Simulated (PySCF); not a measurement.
## Electronic structure of BBrH₇NSi₂ (SMILES BN([SiH3])[SiH2]Br) in real space

Input

```
{"job": {"kind": "uv", "xc": "B3LYP", "basis": "def2-SVPD", "dynamic": true, "nstates": 6, "ntriplets": 0}, "charge": 0, "multiplicity": 1}
B      2.028369     1.549753    -0.576696
N      1.696105     0.288051    -0.022616
Si     0.030977    -0.337811    -0.081528
Si     2.982070    -0.695506     0.662159
Br     3.681270    -2.192019    -0.829255
H      3.177846     1.930481    -0.543130
H      1.167257     2.238974    -1.074271
H      0.014979    -1.628857    -0.829045
H     -0.445593    -0.593160     1.310309
H     -0.828442     0.672915    -0.751705
H      4.131899     0.159938     1.039700
H      2.437158    -1.464264     1.814261
```

Launched as:

```sh
OMP_NUM_THREADS=1 python probes_run.py task.json out
```

Geometry: PBE0-D3(BJ)/def2-SVP.

The calculation used PySCF, B3LYP/def2-SVPD, SCF density, gas phase.

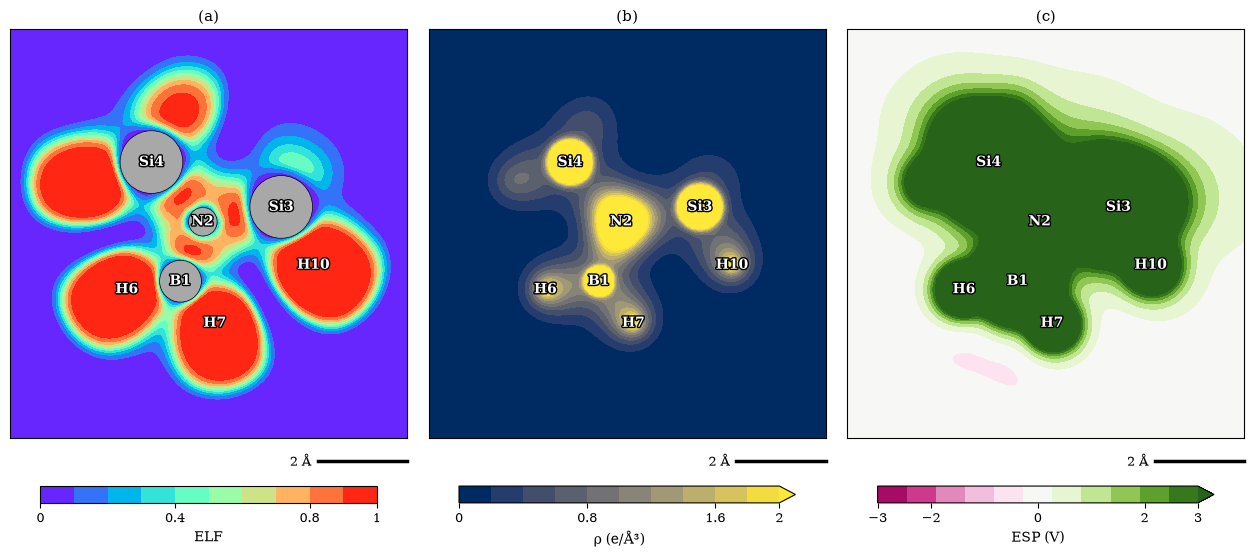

Figure 1. (a) ELF; (b) electron density; (c) electrostatic potential on the plane of atoms N2, Si3 and H10. Grey discs cover the atomic cores in the ELF map.

> What do the fields say about this system?

The section cuts through B, N, Si and H sites. B–N (1.42 Å): ρ at the midpoint is about 1.8 e/Å³; the ELF peaks at about 0.90 between the atoms; a short, strongly polar bond. Si–N (1.76 Å): ρ is about 1 e/Å³ halfway; the ELF peaks at about 0.90 between the atoms: a shared but strongly polarised pair. B–H (1.21 Å): the density is about 1.2 e/Å³ at the midpoint; the ELF climbs to about 1 towards the hydrogen, as it does in any bond to H (an ordinary covalent bond to hydrogen). Si–H (1.49 Å): the density is about 0.79 e/Å³ at the midpoint; the ELF climbs to about 1 towards the hydrogen. The potential has no marked negative region in this plane.

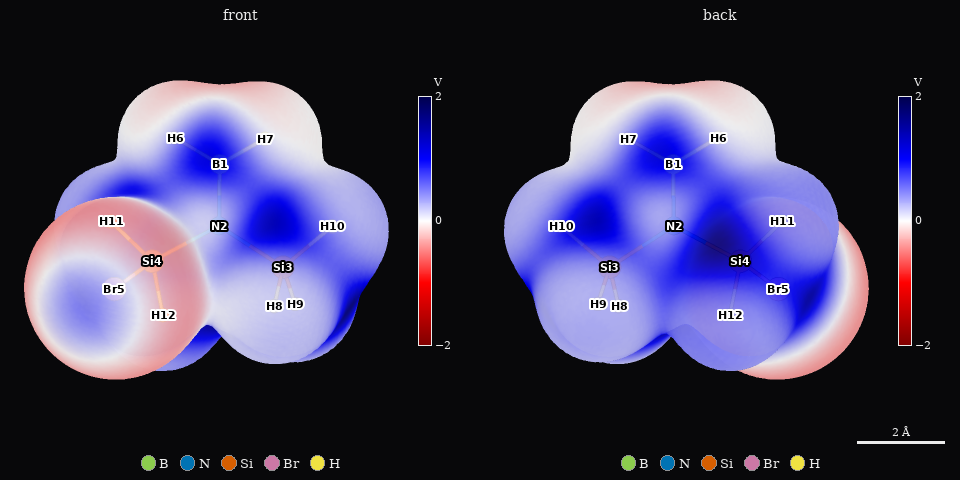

Figure 2. The electrostatic potential painted on the density surface at 0.002 e/bohr³, seen from the front and from behind; red is negative and blue positive.

> Describe the electrostatic potential map.

The most negative region (about −0.4 V, or −9 kcal/mol for a unit charge) lies over Br5, the most positive (about +1.6 V, or +37 kcal/mol for a unit charge) over Si3 and Si4. Br5 shows a σ-hole: about +0.4 V, or +9 kcal/mol for a unit charge at the tip opposite its bond, against about −0.3 V, or −7 kcal/mol for a unit charge on its flanks.

Time and hardware: the TDDFT B3LYP/def2-SVPD run behind this (12 atoms in its input) took 23 s (wall time) on one thread of Intel Xeon 6975P-C, with a peak memory of 0.78 GiB. The host was shared, so the time is rough.
